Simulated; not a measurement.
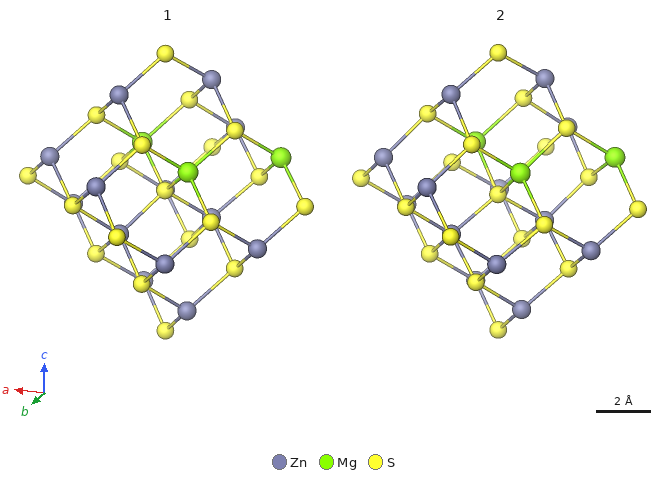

Two geometries of solid Zn₂₄Mg₈S₃₂ (a generated structure), drawn at one scale. One is the start of a relaxation, the other its converged end. The picture is a ball-and-stick view of the atoms within 5.8 Å of the atom that moves most (axes of the cell of the calculation), seen from a free direction.

The calculation used DFT, PBEsol, PAW, plane waves. Set-up: plane-wave cutoff 420 eV; k-point mesh 1 × 1 × 1; mesh shifted by (0.25, 0.25, 0.25); no spin polarisation; cell relaxed at fixed shape; force threshold 0.03 eV/Å; at most 80 steps.

Question: Which of the two is the end point?

Answer: Structure 2 is the relaxed one. The atom that moves furthest is an S atom (0.15 Å along −c). By element the largest moves are S 0.15 Å, Zn 0.10 Å, Mg 0.08 Å. The cell stays as it was. Near-neighbour distances that change, for instance: Mg–S 2.293 → 2.411 Å, Mg–S 2.323 → 2.426 Å, Mg–S 2.355 → 2.449 Å, S–Zn 2.403 → 2.322 Å. Among the angles between lasting bonds that change: Mg–S–Mg 111.2° → 105.7°, S–Zn–S 111.8° → 106.8°, S–Zn–S 106.6° → 111.6°. The space group stays P1 (No. 1). After 4 geometry steps the energy has fallen by 18.7 meV per atom. Largest force component: 1.3 eV/Å at the start, 0.009 eV/Å at the end. The pressure goes from 0.13 to 0.00 GPa.

The run behind this (64 atoms in its input) took 14 s of wall time on one NVIDIA H100 GPU, with 4 threads of AMD EPYC 7R13. Command: `dft run in.yaml --threads 4 --pin off --max-ram 38950MiB --runs-dir r --events-out ev --progress --plain --backend cuda --devices 0, --max-vram 37GiB`. The host was shared with other jobs. The program was a development build.
